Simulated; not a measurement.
**BN2H7OF2: geometry relaxation**

- system: BN2H7OF2
- method: RKS CAM-B3LYP-D4/6-31G

The input holds or restrains some coordinates. It belongs to a series of runs on one base structure; here: pulled along the bonds that form and break, towards end B. Figures and captions count atoms from 1; the log counts them from 0 in places.

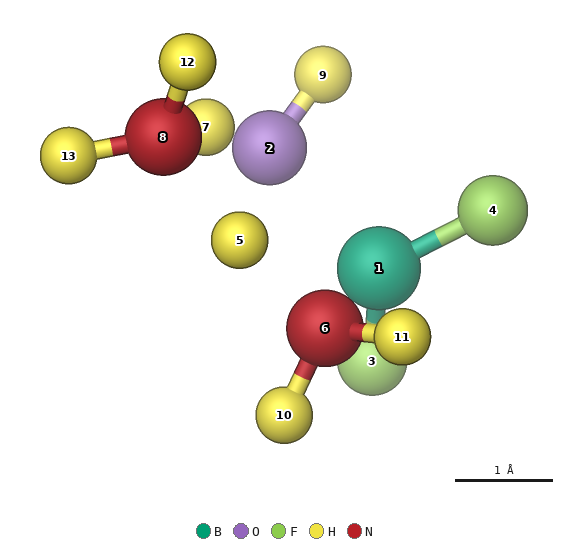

Fig. 1: The input geometry (ball-and-stick view, seen at an oblique angle; atoms are numbered from 1 in the order of the input). Bond lengths as drawn: B–F 1.33 to 1.34 Å, H–N 1.01 Å and H–O 0.96 Å.

**Input**
```yaml
crystal:
  periodic: [false, false, false]
  atoms:
    - { symbol: B, position_ang: [-0.9981, 0.3216, -1.0095] }
    - { symbol: O, position_ang: [-1.1771, -1.0564, 0.0456] }
    - { symbol: F, position_ang: [-1.1521, -0.0822, -2.2659] }
    - { symbol: F, position_ang: [-1.8463, 1.2563, -0.5607] }
    - { symbol: H, position_ang: [1.0808, 0.2477, 0.364] }
    - { symbol: "N", position_ang: [0.6901, 0.8904, -0.7489] }
    - { symbol: H, position_ang: [-0.1557, -1.0134, 0.8172] }
    - { symbol: "N", position_ang: [1.003, -0.6359, 1.3665] }
    - { symbol: H, position_ang: [-1.959, -0.8479, 0.5611] }
    - { symbol: H, position_ang: [1.2373, 0.6272, -1.5555] }
    - { symbol: H, position_ang: [0.6697, 1.8959, -0.6527] }
    - { symbol: H, position_ang: [0.9057, -0.2428, 2.288] }
    - { symbol: H, position_ang: [1.7015, -1.3603, 1.3507] }
basis:
  gaussian: { orbitals: "6-31G" }
hamiltonian:
  xc: cam_b3lyp
  dispersion: d4
relax:
  f_tol: 0.15
  max_steps: 25
  restrain:
    - { distance: [0, 5], at: 1.55, k: 30.0 }
    - { distance: [4, 7], at: 1.02, k: 30.0 }
    - { distance: [6, 1], at: 0.97, k: 30.0 }
    - { distance: [0, 1], at: 2.8, k: 30.0 }
    - { distance: [4, 5], at: 2.32, k: 30.0 }
    - { distance: [6, 7], at: 2.32, k: 30.0 }
```

Hardware: 2 threads of Intel Xeon (Sapphire Rapids), 16 GiB of memory available, shared host.

Launched with:
```bash
dft run input.yaml --threads 2 --pin off --max-ram 3072MiB --backend cpu --events-out ev --progress --plain --runs-dir out
```

**What the program printed**
```
The last accepted step is kept in [file] (removed where the run ends without a failure and the disk answers)
Engine: dft, x86_64-unknown-linux-gnu
Functional definition: CAM-B3LYP
  parameter alpha = 0.19
  parameter beta = 0.46
  parameter omega = 0.33/bohr
  parameter ac = 0.81
  exchange = (1 - alpha - beta)*b88_x + beta*b88_x_sr(omega) + alpha*exact_x + beta*exact_x_lr(omega)
  correlation = (1 - ac)*vwn5_c + ac*lyp_c
928 factors; integrals over basis functions are off by at most 1.9e-4 eV
367 factors; integrals over basis functions are off by at most 3.4e-7 eV
mean field evaluation 1: about -11239.6524 eV, gradient 7.0e1 eV
mean field evaluation 2: about -11238.9169 eV, gradient 7.4e1 eV
mean field evaluation 4: about -11248.5547 eV, gradient 2.8e0 eV
mean field evaluation 8: about -11248.5576 eV, gradient 8.3e-2 eV
mean field -11248.55759131 eV, -413.3768669346 hartree, gradient 3.4e-5 eV, S^2 0.000000; 0 other end points of the search recorded, 0 dependent functions left out
the calculation of the forces begins
reference -11248.55769393 eV, -413.3768707058 hartree; 26, 26 occupied and 42, 42 virtual orbitals, 928 factors
relax step   1: F+E_penalty+E_count = -11248.72934606 eV  Δ(F+E_penalty+E_count) = +0.000e0 eV  max|allowed force component| = 3.708e0 eV/Å  E_restraint = 49.42912715 eV  max|allowed force component, restraints' pulls added| = 3.166e1 eV/Å  Δτ_max = 0.0000 Å  (25 SCF iters, accepted)
  distance B 0 - N 5 = 1.8004 Å
  distance H 4 - N 7 = 1.3386 Å
  distance H 6 - O 1 = 1.2808 Å
  distance B 0 - O 1 = 1.7448 Å
  distance H 4 - N 5 = 1.3432 Å
  distance H 6 - N 7 = 1.3367 Å
these checks for a lower state are left out or cut short: starts, cluster_reference, orbital_swaps, neighbouring_geometries, increment
928 factors; integrals over basis functions are off by at most 1.7e-4 eV
367 factors; integrals over basis functions are off by at most 3.5e-7 eV
mean field evaluation 16: about -11246.2117 eV, gradient 2.2e1 eV
mean field -11248.49050537 eV, -413.3744015717 hartree, gradient 6.2e-5 eV, S^2 0.000000; 0 other end points of the search recorded, 0 dependent functions left out
[... from here on the field's lines of each further geometry are left out, up to the last ...]
relax step   2: F+E_penalty+E_count = -11248.66340160 eV  Δ(F+E_penalty+E_count) = +6.594e-2 eV  max|allowed force component| = 3.928e0 eV/Å  E_restraint = 21.01991469 eV  max|allowed force component, restraints' pulls added| = 2.074e1 eV/Å  Δτ_max = 0.1948 Å  (29 SCF iters, accepted)
relax step   3: F+E_penalty+E_count = -11248.76101060 eV  Δ(F+E_penalty+E_count) = -9.761e-2 eV  max|allowed force component| = 3.221e0 eV/Å  E_restraint = 5.72417091 eV  max|allowed force component, restraints' pulls added| = 9.193e0 eV/Å  Δτ_max = 0.1949 Å  (34 SCF iters, accepted)
relax step   4: F+E_penalty+E_count = -11248.74882399 eV  Δ(F+E_penalty+E_count) = +1.219e-2 eV  max|allowed force component| = 2.040e0 eV/Å  E_restraint = 0.41535246 eV  max|allowed force component, restraints' pulls added| = 3.001e0 eV/Å  Δτ_max = 0.1974 Å  (32 SCF iters, accepted)
relax step   5: F+E_penalty+E_count = -11248.74631781 eV  Δ(F+E_penalty+E_count) = +2.506e-3 eV  max|allowed force component| = 1.742e0 eV/Å  E_restraint = 0.09990826 eV  max|allowed force component, restraints' pulls added| = 8.940e-1 eV/Å  Δτ_max = 0.1947 Å  (30 SCF iters, accepted)
relax step   6: F+E_penalty+E_count = -11248.56235275 eV  Δ(F+E_penalty+E_count) = +1.840e-1 eV  max|allowed force component| = 2.316e0 eV/Å  E_restraint = 0.13203563 eV  max|allowed force component, restraints' pulls added| = 3.820e0 eV/Å  Δτ_max = 0.1949 Å  (35 SCF iters, rejected (line search))
relax step   7: F+E_penalty+E_count = -11248.84483877 eV  Δ(F+E_penalty+E_count) = -9.852e-2 eV  max|allowed force component| = 1.941e0 eV/Å  E_restraint = 0.10250338 eV  max|allowed force component, restraints' pulls added| = 6.065e-1 eV/Å  Δτ_max = 0.0974 Å  (27 SCF iters, accepted)
relax step   8: F+E_penalty+E_count = -11248.88753788 eV  Δ(F+E_penalty+E_count) = -4.270e-2 eV  max|allowed force component| = 2.146e0 eV/Å  E_restraint = 0.09979686 eV  max|allowed force component, restraints' pulls added| = 3.045e-1 eV/Å  Δτ_max = 0.0999 Å  (29 SCF iters, accepted)
relax step   9: F+E_penalty+E_count = -11248.90049425 eV  Δ(F+E_penalty+E_count) = -1.296e-2 eV  max|allowed force component| = 2.183e0 eV/Å  E_restraint = 0.10035248 eV  max|allowed force component, restraints' pulls added| = 1.543e-1 eV/Å  Δτ_max = 0.0410 Å  (26 SCF iters, accepted)
relax step  10: F+E_penalty+E_count = -11248.90254366 eV  Δ(F+E_penalty+E_count) = -2.049e-3 eV  max|allowed force component| = 2.256e0 eV/Å  E_restraint = 0.10153918 eV  max|allowed force component, restraints' pulls added| = 7.828e-1 eV/Å  Δτ_max = 0.1909 Å  (27 SCF iters, accepted)
relax step  11: F+E_penalty+E_count = -11248.91286093 eV  Δ(F+E_penalty+E_count) = -1.032e-2 eV  max|allowed force component| = 2.295e0 eV/Å  E_restraint = 0.10159691 eV  max|allowed force component, restraints' pulls added| = 3.110e-1 eV/Å  Δτ_max = 0.0802 Å  (29 SCF iters, accepted)
relax step  12: F+E_penalty+E_count = -11248.88683533 eV  Δ(F+E_penalty+E_count) = +2.603e-2 eV  max|allowed force component| = 2.307e0 eV/Å  E_restraint = 0.10623911 eV  max|allowed force component, restraints' pulls added| = 7.755e-1 eV/Å  Δτ_max = 0.1728 Å  (29 SCF iters, rejected (line search))
the calculation of the forces begins
reference -11248.77053386 eV, -413.3846924288 hartree; 26, 26 occupied and 42, 42 virtual orbitals, 928 factors
relax step  13: F+E_penalty+E_count = -11248.92357341 eV  Δ(F+E_penalty+E_count) = -1.071e-2 eV  max|allowed force component| = 2.261e0 eV/Å  E_restraint = 0.10047138 eV  max|allowed force component, restraints' pulls added| = 2.983e-2 eV/Å  Δτ_max = 0.0750 Å  (29 SCF iters, accepted)
```

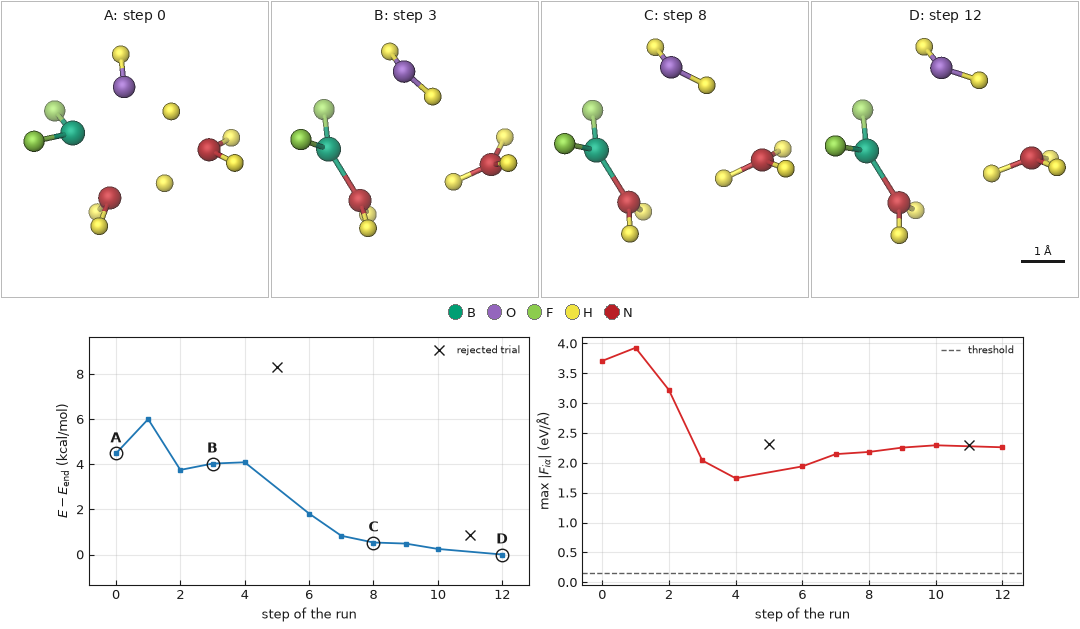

Fig. 2: Frames of the restrained relaxation (ball-and-stick view, seen at a tilt) above the curves, on which the letters mark them (the first geometry is step 0 here and step 1 in the log).

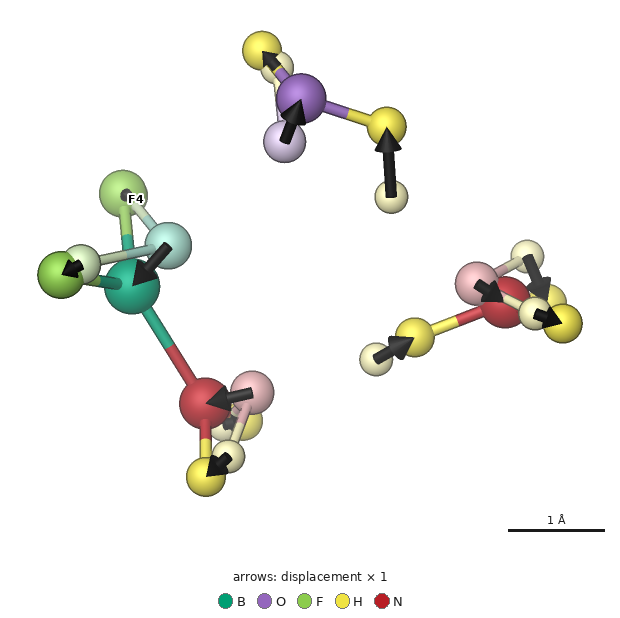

Fig. 3: Start (faint) and end (solid) with the displacements as black arrows, at true length (ball-and-stick view, seen at a tilt). The two geometries are laid on each other by the best rigid fit. The largest move after the best rigid fit is that of H7, 0.75 Å. Largest moves by element: H 0.75 Å, B 0.58 Å, O 0.51 Å, N 0.51 Å, F 0.24 Å. Among the contacts that change: B1–N6 1.800 → 1.470 Å, H5–N8 1.339 → 1.014 Å, O2–H7 1.281 → 0.975 Å, B1–F4 1.340 → 1.366 Å. New bonds form: H5–N8 (1.34 → 1.01 Å), O2–H7 (1.28 → 0.97 Å). Among the angles that change: H10–N6–H11 110.3° → 116.5°, H12–N8–H13 111.3° → 115.5°. The energy falls by 4.48 kcal/mol in 12 geometry steps. The largest force component goes from 3.7 to 2.3 eV/Å. The line search rejected the trial steps at points 5, 11 (counted from 0) and went back. (Atoms are counted from 1 in the order of the input.)

```
  distance B 0 - N 5 = 1.4698 Å
  distance H 4 - N 7 = 1.0141 Å
  distance H 6 - O 1 = 0.9745 Å
  distance B 0 - O 1 = 2.7915 Å
  distance H 4 - N 5 = 2.3203 Å
  distance H 6 - N 7 = 2.3083 Å
928 factors; integrals over basis functions are off by at most 1.8e-4 eV
367 factors; integrals over basis functions are off by at most 4.0e-7 eV
mean field -11248.77042475 eV, -413.3846884192 hartree, gradient 2.0e-5 eV, S^2 0.000000; 1 other end points of the search recorded, 0 dependent functions left out
the calculation of the forces begins
reference -11248.77053386 eV, -413.3846924288 hartree; 26, 26 occupied and 42, 42 virtual orbitals, 928 factors
Total energy: -11248.92368251 eV, -413.3903205381 hartree
Atom 0 at    -0.857842     0.722005    -1.406181 Å, force     2.227222     0.555441     0.565121 eV/Å
Atom 1 at    -1.431953    -1.439118     0.264875 Å, force    -0.052033     0.172291    -0.268245 eV/Å
Atom 2 at    -1.151622    -0.020805    -2.499845 Å, force    -0.002364    -0.009912     0.001435 eV/Å
Atom 3 at    -1.881188     1.192468    -0.633468 Å, force    -0.010159    -0.003586     0.010712 eV/Å
Atom 4 at     1.130558    -0.159351     0.663278 Å, force     0.035292    -0.064937     0.148393 eV/Å
Atom 5 at     0.518098     1.165280    -1.140562 Å, force    -2.261269    -0.749900    -0.430908 eV/Å
Atom 6 at    -0.766195    -1.424234     0.976356 Å, force     0.417270     0.144218     0.196084 eV/Å
Atom 7 at     1.304727    -0.591118     1.564238 Å, force    -0.348228    -0.081344    -0.216501 eV/Å
Atom 8 at    -2.185936    -0.872229     0.500107 Å, force    -0.006142     0.011144     0.008217 eV/Å
Atom 9 at     1.274746     0.906336    -1.753256 Å, force    -0.004397     0.006293     0.003224 eV/Å
Atom 10 at     0.720558     1.868246    -0.448424 Å, force    -0.003628     0.010773    -0.001569 eV/Å
Atom 11 at     1.391822     0.029535     2.351918 Å, force     0.000844     0.000501    -0.015737 eV/Å
Atom 12 at     1.934027    -1.376814     1.560863 Å, force     0.007593     0.009019    -0.000225 eV/Å
Dipole moment:     0.811500     0.533740     0.467898 e Å
```

**Trajectory as extended XYZ (Å, eV, eV/Å), 8 of the 13 frames kept, from step=1 to step=13**
```
13
Properties=species:S:1:pos:R:3:forces:R:3 step=1 energy=-11248.72935
B    -0.9981    0.3216   -1.0095    3.7082  -1.6450   2.5855
O    -1.1771   -1.0564    0.0456    1.2840   2.2837  -1.3552
F    -1.1521   -0.0822   -2.2659   -0.1216  -0.7528  -2.0403
F    -1.8463    1.2563   -0.5607   -1.2902   1.4272   0.9262
H     1.0808    0.2477    0.3640   -0.3314  -0.4089   0.2274
N     0.6901    0.8904   -0.7489   -2.6240  -1.5550   0.4977
H    -0.1557   -1.0134    0.8172    1.5335   0.3086   0.6010
N     1.0030   -0.6359    1.3665   -1.8251   0.3125  -1.9767
H    -1.9590   -0.8479    0.5611   -0.9221  -0.1307   0.3949
H     1.2373    0.6272   -1.5555    0.2527  -0.0824  -0.3084
H     0.6697    1.8959   -0.6527    0.0246   0.3643   0.0450
H     0.9057   -0.2428    2.2880    0.0118   0.1729   0.3839
H     1.7015   -1.3603    1.3507    0.2996  -0.2945   0.0188
13
Properties=species:S:1:pos:R:3:forces:R:3 step=3 energy=-11248.76101
B    -0.8691    0.6102   -1.2052    1.8547   0.2255   0.0308
O    -1.2167   -1.3207    0.2193   -3.0181   0.0589  -2.2133
F    -1.1702   -0.0994   -2.3140   -0.3473  -0.3397  -0.2450
F    -1.8730    1.2760   -0.5484    0.1227  -0.1398   0.1113
H     1.1994    0.0787    0.6701   -0.0294   1.4855  -1.7240
N     0.5308    0.9986   -0.9842   -2.1291  -0.4161  -0.3717
H    -0.4520   -1.1378    0.7021    3.2211   0.5352   2.1176
N     1.2526   -0.5123    1.4333   -0.4643  -1.6467   1.4842
H    -1.9856   -0.8514    0.5858   -0.0703  -0.1722   0.0549
H     1.2493    0.6334   -1.5862    0.0470  -0.0490  -0.1328
H     0.6760    1.9326   -0.6624    0.3635   0.4602   0.4088
H     0.9210   -0.2290    2.3265    0.0944   0.2480   0.4374
H     1.7372   -1.3788    1.3632    0.3551  -0.2497   0.0418
13
Properties=species:S:1:pos:R:3:forces:R:3 step=4 energy=-11248.74882
B    -0.8771    0.7293   -1.3334    0.9488  -0.3194   0.2167
O    -1.3287   -1.4532    0.2664   -1.9385   0.1054  -0.8399
F    -1.2142   -0.1254   -2.3401   -0.0736   0.3261   0.2031
F    -1.8845    1.2681   -0.5511    0.5064  -0.1310  -0.4436
H     1.2822    0.0861    0.7307   -0.1356   0.6317  -0.7832
N     0.4948    1.0992   -1.1243   -1.0948   0.2191   0.0302
H    -0.5253   -1.2338    0.7011    2.0400   0.3791   1.1077
N     1.4201   -0.4737    1.5305   -0.3083  -0.9499   0.6940
H    -2.0302   -0.8460    0.5806    0.0890  -0.2613  -0.1761
H     1.2671    0.6464   -1.6032   -0.3700   0.2475  -0.0241
H     0.7148    1.9655   -0.6363    0.0614  -0.4593  -0.0861
H     0.9286   -0.2454    2.3787    0.2414  -0.0302  -0.0689
H     1.7524   -1.4168    1.4000    0.0338   0.2422   0.1702
13
Properties=species:S:1:pos:R:3:forces:R:3 step=6 energy=-11248.56235 accepted=F
B    -0.8928    0.7818   -1.4760    1.8381  -0.7087   1.5797
O    -1.4292   -1.3954    0.1869    0.9867   0.4841   2.2253
F    -1.2520   -0.0527   -2.5051    0.3186   0.8709   0.3745
F    -1.8863    1.2006   -0.5978    0.6452   0.1706  -0.8672
H     1.2462    0.0541    0.7542    0.0784  -0.6226   0.6975
N     0.5258    1.1274   -1.1802   -2.3161  -0.1546  -0.9687
H    -0.6697   -1.4400    0.8967   -1.1117   0.1935  -1.6456
N     1.3545   -0.5497    1.5773   -0.1559  -0.3512   0.6986
H    -2.1489   -0.8639    0.6267    0.5232  -0.4345  -0.6611
H     1.2691    0.8206   -1.8101   -0.4066   0.2223   0.4048
H     0.7574    1.8772   -0.5279   -0.1160  -0.4184  -0.3813
H     1.1614   -0.1803    2.5259    0.3401  -0.3213  -1.3679
H     1.9642   -1.3797    1.5293   -0.6239   1.0701  -0.0885
13
Properties=species:S:1:pos:R:3:forces:R:3 step=8 energy=-11248.88754
B    -0.8751    0.7144   -1.3997    2.0485   0.5342   0.4311
O    -1.4377   -1.4598    0.2566   -0.1778   0.3557  -0.1892
F    -1.2194   -0.0327   -2.4797    0.0720   0.0559   0.1531
F    -1.8717    1.2392   -0.6178    0.1349  -0.1106  -0.0727
H     1.2372    0.0116    0.7369    0.0545  -0.1630   0.2227
N     0.5160    1.1293   -1.1635   -2.1464  -0.6043  -0.3665
H    -0.6881   -1.3507    0.8706    0.4768   0.0691   0.2080
N     1.3607   -0.5545    1.5671   -0.4805  -0.1496  -0.0093
H    -2.1745   -0.8855    0.5390    0.0798  -0.0908  -0.0651
H     1.2669    0.8180   -1.7638   -0.1284   0.0521   0.0608
H     0.7310    1.8915   -0.5355   -0.0192  -0.1205  -0.0677
H     1.2096   -0.1473    2.4781    0.1367  -0.0268  -0.2945
H     1.9447   -1.3733    1.5116   -0.0509   0.1986  -0.0108
13
Properties=species:S:1:pos:R:3:forces:R:3 step=10 energy=-11248.90254
B    -0.8565    0.7209   -1.4120    2.1984   0.6141   0.5466
O    -1.4479   -1.4357    0.2599    0.2742   0.2005   0.0793
F    -1.1624   -0.0266   -2.4985    0.0179  -0.0267   0.0106
F    -1.8710    1.2051   -0.6359   -0.0169  -0.0106   0.0111
H     1.1126   -0.1482    0.6747    0.1870  -0.1927   0.5502
N     0.5213    1.1692   -1.1575   -2.2562  -0.7662  -0.4159
H    -0.7465   -1.4540    0.9507    0.0999   0.1317  -0.1216
N     1.3110   -0.6040    1.5693   -0.3741   0.3441   0.1998
H    -2.1705   -0.8484    0.5424    0.0003  -0.0035  -0.0149
H     1.2763    0.9000   -1.7688   -0.0189   0.0201   0.0252
H     0.7182    1.9023   -0.4941    0.0084  -0.0450  -0.0072
H     1.3362   -0.0200    2.4111   -0.0410  -0.3790  -0.7828
H     1.9788   -1.3605    1.5584   -0.0790   0.1133  -0.0804
13
Properties=species:S:1:pos:R:3:forces:R:3 step=11 energy=-11248.91286
B    -0.8477    0.7298   -1.3836    2.2706   0.4812   0.4412
O    -1.4087   -1.4525    0.2648   -0.0487   0.1416  -0.2499
F    -1.1639   -0.0606   -2.4375    0.0255   0.0592  -0.0087
F    -1.8573    1.2170   -0.6042   -0.0357  -0.0011   0.0521
H     1.1375   -0.1506    0.6440    0.0139  -0.1574   0.3455
N     0.5305    1.1876   -1.1592   -2.2947  -0.7737  -0.3648
H    -0.7892   -1.4612    1.0162    0.5091   0.1512   0.1417
N     1.2845   -0.5991    1.5468   -0.3161   0.1538  -0.0931
H    -2.1599   -0.8722    0.4666   -0.1275   0.0587   0.0116
H     1.2792    0.9154   -1.7758   -0.0099  -0.0018   0.0014
H     0.7406    1.9052   -0.4850    0.0103   0.0232  -0.0001
H     1.3201    0.0117    2.3559    0.0396  -0.2146  -0.3110
H     1.9342   -1.3703    1.5506   -0.0365   0.0798   0.0343
13
Properties=species:S:1:pos:R:3:forces:R:3 step=13 energy=-11248.92357
B    -0.8578    0.7220   -1.4062    2.2272   0.5554   0.5651
O    -1.4320   -1.4391    0.2649   -0.0520   0.1723  -0.2682
F    -1.1516   -0.0208   -2.4998   -0.0024  -0.0099   0.0014
F    -1.8812    1.1925   -0.6335   -0.0102  -0.0036   0.0107
H     1.1306   -0.1594    0.6633    0.0353  -0.0649   0.1484
N     0.5181    1.1653   -1.1406   -2.2613  -0.7499  -0.4309
H    -0.7662   -1.4242    0.9764    0.4173   0.1442   0.1961
N     1.3047   -0.5911    1.5642   -0.3482  -0.0813  -0.2165
H    -2.1859   -0.8722    0.5001   -0.0061   0.0111   0.0082
H     1.2747    0.9063   -1.7533   -0.0044   0.0063   0.0032
H     0.7206    1.8682   -0.4484   -0.0036   0.0108  -0.0016
H     1.3918    0.0295    2.3519    0.0008   0.0005  -0.0157
H     1.9340   -1.3768    1.5609    0.0076   0.0090  -0.0002
```

**Key numbers**

| quantity | value |
| --- | --- |
| outcome | converged under the restraints of the input |
| total energy | −11248.9237 eV |
| mean-field energy | −11248.7705 eV |
| largest force (length of the vector) at the end, held atoms and coordinates included | 2.421 eV/Å |
| wall time | 25 s (CPU time 47 s) |
| peak memory | 0.2 GiB |
